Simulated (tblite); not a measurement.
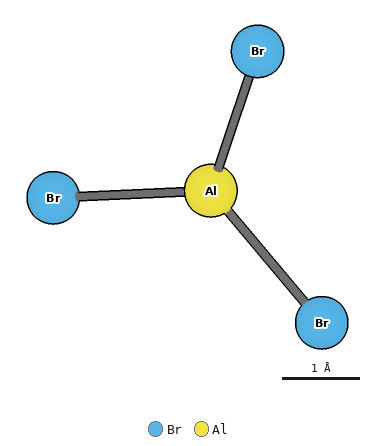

Figure 1. The structure (ball-and-stick view, seen at a tilt). Sticks mark near contacts. Bond lengths as drawn: Al–Br 2.27 Å.

**Frequency calculation of AlBr3 (charge +1)**

AlBr3, charge +1, multiplicity 2, computed with GFN2-xTB harmonic vibrations, gas phase (tblite 0.8.0).

Input:
```
{"job": {"kind": "ir", "xc": "GFN2-xTB", "basis": "xTB"}, "charge": 1, "multiplicity": 2}
Br    -1.791208    -1.369614    -0.013656
Al     0.010638     0.004598    -0.023215
Br     2.101411    -0.867543    -0.004621
Br    -0.279904     2.251651    -0.049925
```

The first line tells a small driver script what to run in tblite; the rest is the geometry in Å.

Hardware: 1 CPU thread, shared host.

Launch command:
```bash
OMP_NUM_THREADS=1 python <driver script> task.json out
```

Log:
```
mode    cm-1     km/mol
  1      47.4      3.66
  2      47.5      3.70
  3     171.4     31.99
  4     223.2      0.00
  5     456.2      3.08
  6     457.0      3.22
ZPE 8.390  H(298)-E 27.047  G(298)-E -79.068 kJ/mol  S 355.91 J/(mol K)
```

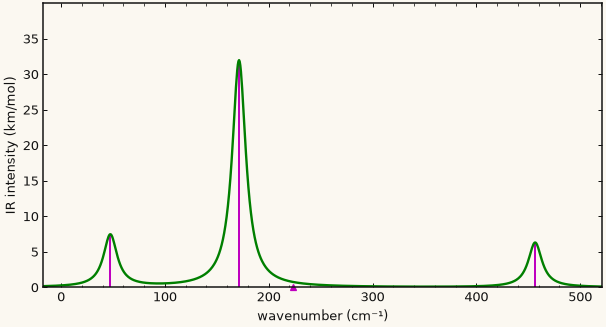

Figure 2. Harmonic infrared spectrum, unscaled: sticks (degenerate modes added up, dark ones marked on the axis) with a Lorentzian envelope of 16 cm⁻¹ full width, scaled to the tallest stick. 6 modes from 47 to 457 cm⁻¹, none imaginary. The strongest line is at 171 cm⁻¹ (32 km/mol). All modes, in cm⁻¹ (km/mol): 47 (3.7), 48 (3.7), 171 (32), 223 (0.0), 456 (3.1), 457 (3.2).

Summary:

| quantity | value |
| --- | --- |
| outcome | converged |
| total energy | −352.5319 eV |
| zero-point energy | 2.0050 kcal/mol |
| peak memory | 0.32 GiB |

Timing: the GFN2-xTB harmonic vibrations run behind this (4 atoms in its input) needed 0.23 s (wall time) on one thread of Arm Neoverse N1. The machine was shared with other jobs, which can slow a run.
